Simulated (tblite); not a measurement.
Geometry relaxation of Si$_{2}$NH$_{4}$Cl

System: Si$_{2}$NH$_{4}$Cl, multiplicity 3.
Method: GFN2-xTB geometry optimisation, gas phase (tblite 0.8.0).

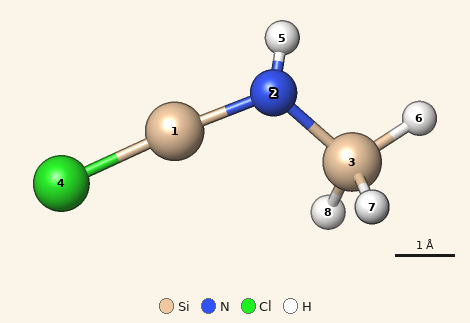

Fig. 1: The structure as given in the input (ball-and-stick view, seen on its broad side; atoms are numbered from 1 in the order of the input).

## Input
```
{"job": {"kind": "relax", "xc": "GFN2-xTB", "basis": "xTB"}, "charge": 0, "multiplicity": 3}
Si    -1.332655    -0.125367     0.350373
N      0.396664    -0.287148     0.897780
Si     1.543473    -0.976980    -0.350369
Cl    -3.382604    -0.247450    -0.207951
H      0.751620     0.413835     1.486073
H      2.860395    -0.492220    -0.072598
H      1.552310    -2.389689    -0.282316
H      1.158248    -0.548952    -1.657675
```

The first line tells a small driver script what to run in tblite; the rest is the geometry in Å.

Launch command:
```bash
OMP_NUM_THREADS=1 python <driver script> task.json out
```

## Output
```
step      E/eV     max force
  0    -350.86344    2.741
  1    -351.01029    0.922
  2    -351.05250    0.649
  3    -351.07570    0.519
  4    -351.09035    0.500
  5    -351.12162    0.499
  6    -351.13675    0.352
  7    -351.14121    0.203
  8    -351.14656    0.268
  9    -351.15298    0.364
 10    -351.15968    0.380
 11    -351.16576    0.291
 12    -351.17018    0.172
 13    -351.17331    0.148
 14    -351.17660    0.184
 15    -351.18005    0.207
 16    -351.18352    0.226
 17    -351.18739    0.216
 18    -351.19187    0.337
 19    -351.19684    0.333
 20    -351.20340    0.356
 21    -351.22058    0.535
 22    -351.24078    0.632
 23    -351.26727    0.655
 24    -351.30462    0.768
 25    -351.34671    0.540
 26    -351.36981    0.723
 27    -351.39527    0.556
 28    -351.41886    0.484
 29    -351.48392    0.525
 30    -351.50731    0.456
 31    -351.52291    0.578
 32    -351.53445    0.478
 33    -351.54797    0.267
 34    -351.55439    0.272
 35    -351.56087    0.244
 36    -351.56638    0.249
 37    -351.57057    0.173
 38    -351.57261    0.153
 39    -351.57394    0.120
 40    -351.57500    0.092
 41    -351.57584    0.100
 42    -351.57677    0.114
 43    -351.57790    0.126
 44    -351.57887    0.107
 45    -351.57948    0.064
 46    -351.57978    0.054
 47    -351.58001    0.054
 48    -351.58043    0.073
 49    -351.58109    0.126
 50    -351.58175    0.065
 51    -351.58213    0.079
 52    -351.58230    0.035
 53    -351.58246    0.040
 54    -351.58278    0.073
 55    -351.58349    0.130
 56    -351.58480    0.173
 57    -351.58624    0.140
 58    -351.58704    0.075
 59    -351.58746    0.065
 60    -351.58804    0.088
 61    -351.58928    0.141
 62    -351.59128    0.168
 63    -351.59328    0.147
 64    -351.59338    0.148
 65    -351.59521    0.035
 66    -351.59539    0.014
 67    -351.59542    0.014
 68    -351.59544    0.013
 69    -351.59546    0.013
 70    -351.59548    0.011
 71    -351.59550    0.011
 72    -351.59552    0.012
 73    -351.59554    0.011
 74    -351.59557    0.011
 75    -351.59560    0.011
 76    -351.59562    0.011
 77    -351.59563    0.011
 78    -351.59564    0.011
 79    -351.59565    0.012
 80    -351.59570    0.024
 81    -351.59583    0.046
 82    -351.59614    0.084
 83    -351.59673    0.142
 84    -351.59757    0.160
 85    -351.59957    0.140
 86    -351.60021    0.076
 87    -351.60086    0.059
 88    -351.60110    0.067
 89    -351.60134    0.038
 90    -351.60169    0.061
 91    -351.60190    0.028
 92    -351.60207    0.052
 93    -351.60221    0.077
 94    -351.60239    0.043
 95    -351.60252    0.040
 96    -351.60260    0.022
 97    -351.60266    0.052
 98    -351.60274    0.031
 99    -351.60285    0.059
100    -351.60312    0.094
101    -351.60343    0.053
102    -351.60239    0.190
103    -351.59814    0.532
104    -351.60339    0.093
105    -351.60377    0.059
106    -351.60401    0.038
107    -351.60417    0.023
108    -351.60429    0.058
109    -351.60441    0.042
110    -351.60457    0.011
111    -351.60462    0.018
112    -351.60465    0.032
113    -351.60467    0.024
114    -351.60470    0.016
115    -351.60475    0.023
116    -351.60481    0.020
117    -351.60484    0.013
118    -351.60485    0.013
119    -351.60486    0.012
120    -351.60488    0.008
121    -351.60489    0.005
```

## Trajectory as extended XYZ (Å, eV, eV/Å), 26 frames, from step=0 to step=121
```
8
Properties=species:S:1:pos:R:3:forces:R:3 step=0 energy=-350.86344
Si   -1.3327   -0.1254    0.3504    1.6670  -0.0450   0.2920
N     0.3967   -0.2871    0.8978   -0.6410  -1.2960  -2.3290
Si    1.5435   -0.9770   -0.3504   -0.9780   0.9750   1.2790
Cl   -3.3826   -0.2474   -0.2080   -0.7480  -0.0640  -0.0060
H     0.7516    0.4138    1.4861    0.5230   0.8490   0.9510
H     2.8604   -0.4922   -0.0726    0.6090   0.3340   0.2780
H     1.5523   -2.3897   -0.2823   -0.1660  -1.0430   0.1900
H     1.1582   -0.5490   -1.6577   -0.2670   0.2890  -0.6550
8
Properties=species:S:1:pos:R:3:forces:R:3 step=5 energy=-351.12162
Si   -1.2473   -0.1490    0.3402   -0.4840  -0.0330  -0.1160
N     0.4159   -0.2470    0.7993    0.1080  -0.1160  -0.3560
Si    1.5425   -0.9696   -0.3380    0.2480   0.0090  -0.1930
Cl   -3.4625   -0.2479   -0.1934    0.0510   0.0110   0.1000
H     0.7602    0.3734    1.5115    0.1960   0.0920   0.3140
H     2.8825   -0.4566   -0.0285   -0.0890  -0.0130   0.0770
H     1.5173   -2.4315   -0.2480   -0.0890   0.0860   0.0980
H     1.1387   -0.5258   -1.6798    0.0590  -0.0370   0.0760
8
Properties=species:S:1:pos:R:3:forces:R:3 step=10 energy=-351.15968
Si   -1.2866   -0.1632    0.3272    0.2710   0.0590   0.1040
N     0.4203   -0.1986    0.7144   -0.0920   0.1660   0.1200
Si    1.5793   -0.9607   -0.3609   -0.1480  -0.0300   0.0410
Cl   -3.4765   -0.2463   -0.1566   -0.0730  -0.0100   0.0500
H     0.7787    0.3089    1.5273   -0.2020  -0.2210  -0.2340
H     2.8899   -0.4466    0.0105    0.1080   0.0070   0.0410
H     1.4860   -2.4164   -0.2106    0.0370   0.0560   0.0190
H     1.1564   -0.5311   -1.6880    0.0980  -0.0270  -0.1410
8
Properties=species:S:1:pos:R:3:forces:R:3 step=15 energy=-351.18005
Si   -1.2940   -0.1517    0.3340   -0.0860   0.0970  -0.0950
N     0.4156   -0.1382    0.6360   -0.0250  -0.0980  -0.0490
Si    1.5943   -0.9431   -0.3796    0.0210   0.0320  -0.0100
Cl   -3.5087   -0.2488   -0.0996   -0.0310  -0.0190   0.0680
H     0.7514    0.2132    1.5207    0.0150   0.0810   0.1900
H     2.9041   -0.4468    0.0526   -0.0580  -0.0340  -0.0450
H     1.4700   -2.3875   -0.1677    0.0600  -0.0200  -0.0240
H     1.2148   -0.5510   -1.7331    0.1030  -0.0390  -0.0350
8
Properties=species:S:1:pos:R:3:forces:R:3 step=20 energy=-351.20340
Si   -1.3269   -0.0540    0.3112    0.0500   0.2820  -0.1330
N     0.3850   -0.1516    0.6368   -0.0140   0.0080   0.1390
Si    1.5829   -0.9230   -0.3921    0.0340  -0.1210   0.0800
Cl   -3.5288   -0.2684   -0.0275    0.0190  -0.1220   0.0820
H     0.6951    0.1789    1.5537   -0.0120  -0.1660  -0.3150
H     2.8970   -0.4731    0.0433    0.0890   0.1640   0.0760
H     1.5148   -2.3671   -0.1693   -0.0730  -0.1090  -0.0220
H     1.3284   -0.5957   -1.7927   -0.0930   0.0640   0.0930
8
Properties=species:S:1:pos:R:3:forces:R:3 step=25 energy=-351.34671
Si   -1.3571    0.2337    0.1780    0.0420   0.0920   0.0360
N     0.3016   -0.1951    0.5640    0.1790  -0.2250  -0.4470
Si    1.6082   -0.9463   -0.3593   -0.0570   0.0420  -0.1470
Cl   -3.4846   -0.3701    0.1421    0.5350  -0.0310   0.0680
H     0.6628    0.0382    1.4744   -0.3070   0.1700   0.3750
H     2.9162   -0.4024    0.0993   -0.4590  -0.1620  -0.0090
H     1.5012   -2.4008   -0.1665    0.0950   0.1040   0.0470
H     1.3992   -0.6113   -1.7687   -0.0290   0.0100   0.0770
8
Properties=species:S:1:pos:R:3:forces:R:3 step=30 energy=-351.50731
Si   -1.3338    0.4959    0.1188    0.2520  -0.1350  -0.1710
N     0.1965   -0.2807    0.5046   -0.0910   0.2730   0.0510
Si    1.5527   -0.9617   -0.3696    0.1620   0.0440   0.1450
Cl   -3.1786   -0.4597    0.2842    0.1140  -0.0420   0.0160
H     0.4849   -0.0176    1.4355    0.0350  -0.1060   0.1810
H     2.8200   -0.3986    0.1304   -0.2140  -0.0030   0.1010
H     1.5546   -2.4053   -0.1755   -0.0710  -0.1400   0.0780
H     1.4511   -0.6262   -1.7652   -0.1880   0.1080  -0.4010
8
Properties=species:S:1:pos:R:3:forces:R:3 step=35 energy=-351.56087
Si   -1.2815    0.5159    0.0381    0.2250  -0.0470  -0.0830
N     0.2302   -0.2332    0.4880   -0.1300   0.0830   0.0050
Si    1.5536   -0.9749   -0.3905   -0.1600   0.0590   0.0070
Cl   -3.0739   -0.4867    0.3168   -0.0070  -0.0610   0.0040
H     0.4530   -0.0724    1.4613    0.0420  -0.0580   0.0310
H     2.7560   -0.3753    0.1927    0.0520  -0.0580  -0.0410
H     1.5244   -2.4299   -0.1451   -0.0090   0.2000  -0.0920
H     1.3858   -0.5974   -1.7981   -0.0130  -0.1180   0.1690
8
Properties=species:S:1:pos:R:3:forces:R:3 step=40 energy=-351.57500
Si   -1.2494    0.5192   -0.0081   -0.0810   0.0270  -0.0040
N     0.2227   -0.2329    0.5186    0.0810  -0.0040   0.0120
Si    1.5299   -0.9649   -0.3762    0.0320   0.0030  -0.0280
Cl   -3.0274   -0.5058    0.3067    0.0220  -0.0140  -0.0160
H     0.4615   -0.0651    1.4866   -0.0730   0.0120   0.0460
H     2.7483   -0.3839    0.1827    0.0920  -0.0050  -0.0050
H     1.5178   -2.4142   -0.1706   -0.0370  -0.0100   0.0020
H     1.3440   -0.6063   -1.7762   -0.0360  -0.0100  -0.0070
8
Properties=species:S:1:pos:R:3:forces:R:3 step=45 energy=-351.57948
Si   -1.2452    0.5159   -0.0155    0.0310   0.0110   0.0150
N     0.2377   -0.2152    0.5246   -0.0250   0.0560   0.0190
Si    1.5405   -0.9548   -0.3723   -0.0150  -0.0020   0.0250
Cl   -3.0141   -0.5200    0.2952   -0.0040  -0.0310  -0.0140
H     0.4367   -0.0656    1.5058    0.0090  -0.0210  -0.0360
H     2.7802   -0.3952    0.1731   -0.0140  -0.0270  -0.0450
H     1.4966   -2.4054   -0.1757    0.0060  -0.0140   0.0270
H     1.3149   -0.6138   -1.7717    0.0130   0.0280   0.0100
8
Properties=species:S:1:pos:R:3:forces:R:3 step=50 energy=-351.58175
Si   -1.2449    0.5303   -0.0124   -0.0540   0.0270   0.0060
N     0.2448   -0.1816    0.5204    0.0460  -0.0430  -0.0160
Si    1.5347   -0.9529   -0.3669   -0.0130  -0.0220  -0.0430
Cl   -2.9952   -0.5463    0.2845    0.0120  -0.0100  -0.0260
H     0.4225   -0.0824    1.5098    0.0220   0.0240   0.0560
H     2.7932   -0.4148    0.1490    0.0080   0.0090   0.0120
H     1.4840   -2.4031   -0.1573   -0.0180   0.0160   0.0140
H     1.3083   -0.6032   -1.7638   -0.0020  -0.0010  -0.0030
8
Properties=species:S:1:pos:R:3:forces:R:3 step=55 energy=-351.58349
Si   -1.2419    0.5242    0.0026    0.0410   0.0100   0.0300
N     0.2514   -0.1872    0.5396   -0.0110   0.0430   0.1040
Si    1.5288   -0.9579   -0.3678    0.0130   0.0380   0.0360
Cl   -2.9937   -0.5589    0.2441   -0.0010  -0.0270  -0.0150
H     0.4473   -0.0523    1.5257    0.0020  -0.0280  -0.1270
H     2.7979   -0.4220    0.1312   -0.0280  -0.0120   0.0000
H     1.4732   -2.4058   -0.1552   -0.0150  -0.0080   0.0030
H     1.2844   -0.5941   -1.7568   -0.0010  -0.0160  -0.0320
8
Properties=species:S:1:pos:R:3:forces:R:3 step=60 energy=-351.58804
Si   -1.2361    0.5492    0.0711   -0.0250   0.0170   0.0270
N     0.2744   -0.1423    0.5729    0.0260   0.0240  -0.0610
Si    1.5041   -0.9466   -0.3688   -0.0170  -0.0300  -0.0140
Cl   -2.9271   -0.6506    0.1223    0.0070  -0.0070  -0.0140
H     0.4969   -0.0282    1.5500    0.0100   0.0210   0.0840
H     2.8142   -0.4726    0.0758   -0.0050   0.0540   0.0190
H     1.4044   -2.3850   -0.1094   -0.0160  -0.0250  -0.0560
H     1.2167   -0.5779   -1.7507    0.0190  -0.0540   0.0150
8
Properties=species:S:1:pos:R:3:forces:R:3 step=65 energy=-351.59521
Si   -1.2388    0.5623    0.1916    0.0110   0.0300   0.0050
N     0.3197   -0.0698    0.6186   -0.0180   0.0030   0.0090
Si    1.4629   -0.9461   -0.3648    0.0280  -0.0080  -0.0030
Cl   -2.8221   -0.7478   -0.0463   -0.0240  -0.0260  -0.0030
H     0.5769    0.0280    1.5906    0.0040   0.0090  -0.0050
H     2.7910   -0.4831    0.0375   -0.0020  -0.0220   0.0030
H     1.3140   -2.3837   -0.1170    0.0070   0.0000   0.0040
H     1.1439   -0.6136   -1.7470   -0.0070   0.0140  -0.0100
8
Properties=species:S:1:pos:R:3:forces:R:3 step=70 energy=-351.59548
Si   -1.2409    0.5637    0.2052    0.0030   0.0000  -0.0010
N     0.3201   -0.0689    0.6250    0.0040   0.0050  -0.0050
Si    1.4592   -0.9460   -0.3646   -0.0080   0.0020  -0.0020
Cl   -2.8111   -0.7591   -0.0670   -0.0040  -0.0060   0.0030
H     0.5875    0.0400    1.5929    0.0010   0.0040  -0.0020
H     2.7927   -0.4928    0.0289    0.0010  -0.0070   0.0090
H     1.3077   -2.3826   -0.1125    0.0030   0.0000  -0.0050
H     1.1321   -0.6083   -1.7445   -0.0010   0.0020   0.0030
8
Properties=species:S:1:pos:R:3:forces:R:3 step=75 energy=-351.59560
Si   -1.2414    0.5623    0.2036   -0.0010  -0.0010  -0.0010
N     0.3230   -0.0624    0.6221   -0.0070   0.0000   0.0040
Si    1.4584   -0.9458   -0.3653    0.0100   0.0010   0.0030
Cl   -2.8116   -0.7624   -0.0644    0.0010  -0.0030   0.0040
H     0.5882    0.0424    1.5911    0.0010   0.0060  -0.0010
H     2.7920   -0.4992    0.0362   -0.0010  -0.0010  -0.0020
H     1.3091   -2.3832   -0.1161   -0.0100  -0.0040  -0.0040
H     1.1298   -0.6056   -1.7439    0.0070   0.0030  -0.0030
8
Properties=species:S:1:pos:R:3:forces:R:3 step=80 energy=-351.59570
Si   -1.2442    0.5618    0.2014    0.0050  -0.0050  -0.0030
N     0.3190   -0.0662    0.6211    0.0150  -0.0040  -0.0020
Si    1.4599   -0.9462   -0.3642   -0.0180  -0.0120  -0.0100
Cl   -2.8160   -0.7626   -0.0556   -0.0010  -0.0050   0.0030
H     0.5891    0.0505    1.5873   -0.0040   0.0020  -0.0010
H     2.7918   -0.5013    0.0426    0.0050   0.0020   0.0050
H     1.3092   -2.3860   -0.1246   -0.0090   0.0150   0.0030
H     1.1385   -0.6040   -1.7446    0.0070   0.0060   0.0050
8
Properties=species:S:1:pos:R:3:forces:R:3 step=85 energy=-351.59957
Si   -1.2773    0.5081    0.1647    0.0260  -0.0450   0.0160
N     0.3387    0.0236    0.5799   -0.0360   0.0140  -0.0080
Si    1.4390   -0.9388   -0.3703    0.0500  -0.0870  -0.0860
Cl   -2.7561   -0.9442    0.0778    0.0170   0.0230   0.0010
H     0.6344    0.2266    1.5236   -0.0130   0.0140   0.0040
H     2.7691   -0.6766    0.1879   -0.0740  -0.0150  -0.0250
H     1.1033   -2.3690   -0.2446    0.0220   0.1370  -0.0190
H     1.2964   -0.4835   -1.7558    0.0070  -0.0420   0.1170
8
Properties=species:S:1:pos:R:3:forces:R:3 step=90 energy=-351.60169
Si   -1.2841    0.4805    0.1563    0.0010   0.0030   0.0010
N     0.3446    0.0457    0.5665    0.0220   0.0030   0.0570
Si    1.4362   -0.9386   -0.3735    0.0030   0.0270  -0.0080
Cl   -2.7374   -0.9960    0.1207    0.0020   0.0000   0.0020
H     0.6497    0.2858    1.4998   -0.0250  -0.0050  -0.0530
H     2.7515   -0.7322    0.2312   -0.0140  -0.0110  -0.0050
H     1.0365   -2.3464   -0.2904    0.0060  -0.0090  -0.0020
H     1.3504   -0.4527   -1.7473    0.0050  -0.0080   0.0070
8
Properties=species:S:1:pos:R:3:forces:R:3 step=95 energy=-351.60252
Si   -1.3053    0.4364    0.0967    0.0160  -0.0110   0.0110
N     0.3277    0.0457    0.5374   -0.0100   0.0090   0.0290
Si    1.4417   -0.9361   -0.3786    0.0010  -0.0120  -0.0230
Cl   -2.7419   -1.0473    0.2719    0.0070   0.0090  -0.0020
H     0.6480    0.3873    1.4322   -0.0170  -0.0060  -0.0360
H     2.7156   -0.8249    0.3293    0.0000   0.0040  -0.0030
H     0.9691   -2.3237   -0.3914    0.0020   0.0180  -0.0030
H     1.4927   -0.3913   -1.7343    0.0000  -0.0110   0.0260
8
Properties=species:S:1:pos:R:3:forces:R:3 step=100 energy=-351.60312
Si   -1.3247    0.3820    0.0551    0.0160   0.0200  -0.0050
N     0.3097    0.0303    0.5251    0.0110   0.0240   0.0500
Si    1.4466   -0.9363   -0.3814    0.0250   0.0300  -0.0110
Cl   -2.7443   -1.0832    0.3985   -0.0130  -0.0160   0.0050
H     0.6472    0.4901    1.3597   -0.0070  -0.0460  -0.0820
H     2.6808   -0.9058    0.4016   -0.0080  -0.0010   0.0040
H     0.9076   -2.2918   -0.4887   -0.0060   0.0000  -0.0010
H     1.6245   -0.3393   -1.7067   -0.0170  -0.0100   0.0390
8
Properties=species:S:1:pos:R:3:forces:R:3 step=105 energy=-351.60377
Si   -1.3354    0.3490    0.0333   -0.0050   0.0220  -0.0080
N     0.3005    0.0205    0.5167   -0.0140  -0.0340  -0.0470
Si    1.4541   -0.9336   -0.3808   -0.0130   0.0110   0.0000
Cl   -2.7511   -1.0961    0.4677   -0.0020  -0.0110   0.0070
H     0.6479    0.5364    1.3091    0.0220   0.0320   0.0430
H     2.6606   -0.9508    0.4406    0.0270   0.0050   0.0260
H     0.8806   -2.2659   -0.5402   -0.0180  -0.0500  -0.0040
H     1.6903   -0.3134   -1.6831    0.0020   0.0250  -0.0170
8
Properties=species:S:1:pos:R:3:forces:R:3 step=110 energy=-351.60457
Si   -1.3483    0.3217    0.0097   -0.0080  -0.0060   0.0000
N     0.2901    0.0130    0.5038    0.0030   0.0060  -0.0060
Si    1.4585   -0.9355   -0.3814   -0.0070   0.0010  -0.0060
Cl   -2.7473   -1.1091    0.5420    0.0060   0.0060   0.0010
H     0.6439    0.5833    1.2573    0.0010  -0.0050  -0.0010
H     2.6349   -0.9938    0.4839    0.0030   0.0020   0.0010
H     0.8594   -2.2505   -0.5942    0.0000  -0.0020  -0.0010
H     1.7563   -0.2831   -1.6579    0.0010   0.0000   0.0110
8
Properties=species:S:1:pos:R:3:forces:R:3 step=115 energy=-351.60475
Si   -1.3575    0.3005   -0.0124   -0.0180  -0.0150  -0.0010
N     0.2812    0.0056    0.4897    0.0090   0.0080  -0.0010
Si    1.4645   -0.9378   -0.3810   -0.0020   0.0100  -0.0110
Cl   -2.7565   -1.0998    0.5982    0.0090   0.0110  -0.0020
H     0.6332    0.6007    1.2249    0.0010  -0.0050   0.0050
H     2.6214   -1.0113    0.5089    0.0040  -0.0030   0.0060
H     0.8613   -2.2446   -0.6260   -0.0010   0.0000   0.0010
H     1.8000   -0.2673   -1.6390   -0.0020  -0.0050   0.0040
8
Properties=species:S:1:pos:R:3:forces:R:3 step=120 energy=-351.60488
Si   -1.3636    0.2811   -0.0321    0.0010  -0.0010   0.0020
N     0.2766    0.0042    0.4758   -0.0010  -0.0020  -0.0010
Si    1.4706   -0.9371   -0.3819    0.0020  -0.0020   0.0040
Cl   -2.7660   -1.0870    0.6393    0.0040   0.0020  -0.0010
H     0.6221    0.6047    1.2099   -0.0040   0.0030   0.0030
H     2.6141   -1.0199    0.5260   -0.0060  -0.0020  -0.0050
H     0.8649   -2.2396   -0.6437    0.0040   0.0030   0.0000
H     1.8288   -0.2604   -1.6299    0.0000  -0.0010  -0.0020
8
Properties=species:S:1:pos:R:3:forces:R:3 step=121 energy=-351.60489
Si   -1.3640    0.2790   -0.0347   -0.0010  -0.0010   0.0010
N     0.2759    0.0034    0.4750    0.0020  -0.0020  -0.0020
Si    1.4714   -0.9369   -0.3819   -0.0020   0.0030   0.0040
Cl   -2.7663   -1.0854    0.6438    0.0030   0.0020  -0.0010
H     0.6202    0.6054    1.2084   -0.0020   0.0030   0.0020
H     2.6131   -1.0212    0.5276   -0.0010  -0.0010  -0.0020
H     0.8659   -2.2386   -0.6458    0.0010  -0.0030  -0.0010
H     1.8313   -0.2597   -1.6291    0.0010   0.0010  -0.0020
```

## Key numbers

| quantity | value |
| --- | --- |
| outcome | converged |
| total energy | −351.6049 eV |
| hardware | 1 CPU thread, shared host |
| wall time | 1.9 s |
| peak memory | 0.18 GiB |

Hardware: one thread of Arm Neoverse V1. The machine was shared with other jobs.
